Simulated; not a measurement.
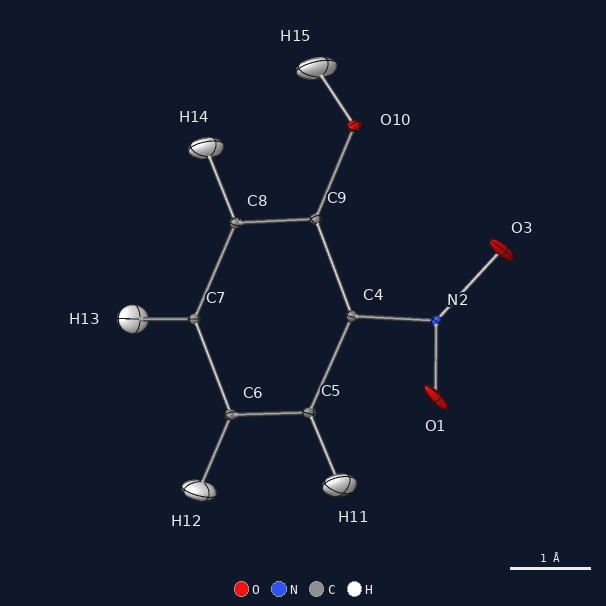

Displacement ellipsoids at the 50 % level, from the internal vibrations of the free molecule (harmonic, no overall translation or rotation; no half-axis is drawn under 0.075 Å). Vibrations computed with RKS PBE0-D4/def2-TZVP. Temperature: 100 K.

List U_eq and the three principal root-mean-square amplitudes for each kind of atom.

| atom | U_eq (Å²) | rms amplitudes (Å) |
| --- | --- | --- |
| O1 | 0.0103 | 0.031, 0.049, 0.166 |
| N2 | 0.0012 | 0.031, 0.035, 0.037 |
| O3 | 0.0121 | 0.030, 0.052, 0.181 |
| C4 | 0.0021 | 0.035, 0.037, 0.062 |
| C5 | 0.0028 | 0.036, 0.039, 0.074 |
| C6 | 0.0025 | 0.034, 0.039, 0.070 |
| C7 | 0.0021 | 0.032, 0.039, 0.061 |
| C8 | 0.0023 | 0.033, 0.039, 0.066 |
| C9 | 0.0019 | 0.034, 0.037, 0.056 |
| O10 | 0.0043 | 0.035, 0.049, 0.097 |
| H11 | 0.0168 | 0.079, 0.122, 0.171 |
| H12 | 0.0169 | 0.079, 0.120, 0.174 |
| H13 | 0.0162 | 0.080, 0.118, 0.168 |
| H14 | 0.0171 | 0.079, 0.119, 0.176 |
| H15 | 0.0253 | 0.080, 0.128, 0.230 |

Time and hardware: the PBE0-D4/def2-TZVP vibrational analysis behind this (15 atoms in its input) took 8 min of wall time on one NVIDIA H100 GPU, with 2 threads of AMD EPYC 7R13. The host and GPU were shared, and the program was a development build.
